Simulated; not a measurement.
**AlH2SF (SMILES [F][AlH][SH]): methods side by side**

The species is AlH2SF (5 atoms), meant as a singlet with charge 0. As SMILES, `[F][AlH][SH]`. The shape is that of a PBE0-D4/def2-TZVP optimisation. This is one conformer, not always the lowest.

Quantity: the vertical energy of the triplet above the singlet, in eV. The values are calculated.

```tsv
level	kind	program	value (eV)	less CCSD(T)/STO-3G	CPU time (all runs)
HF/STO-3G	Hartree–Fock	unnamed code	7.35	-0.32	0.39 s
SVWN5/STO-3G	LDA	unnamed code	6.86	-0.81	1.9 s
PBE/STO-3G	GGA	unnamed code	6.77	-0.90	3 s
r2SCAN/STO-3G	meta-GGA	unnamed code	6.97	-0.70	6.6 s
B3LYP/STO-3G	global hybrid	unnamed code	7.15	-0.52	2.4 s
CAM-B3LYP/STO-3G	range-separated hybrid	unnamed code	7.41	-0.26	3.6 s
wB97M-V/STO-3G	range-separated hybrid	unnamed code	8.01	+0.34	25 s
B2PLYP/STO-3G	double hybrid	unnamed code	7.59	-0.08	2.9 s
BCCD(T)/STO-3G	coupled cluster or CI	unnamed code	7.67	0.00	0.64 s
CCSD(T)/STO-3G	coupled cluster or CI	unnamed code	7.67	0.00	0.57 s
```

Differences are taken from CCSD(T)/STO-3G for orientation; it has basis-set and higher-order errors of its own. The values span 6.77 to 8.01 eV. A triplet this far above the singlet is often a Rydberg-like or dissociative state; sets without diffuse functions put Rydberg states too high. All rows use very small basis sets, so even the best lies far from the true value. CPU times are rough (shared hosts): they show what a rung costs within a factor of a few.

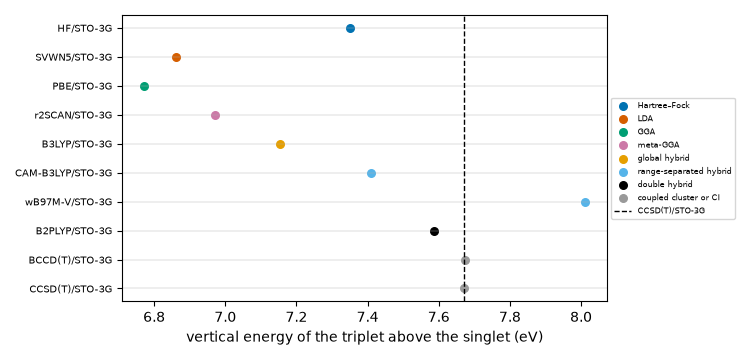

The values of the table, level by level.

Hardware used for the timed runs behind this: one thread of AMD EPYC 9R45 (Zen 5). The machines were shared with other jobs. The program was a development build.
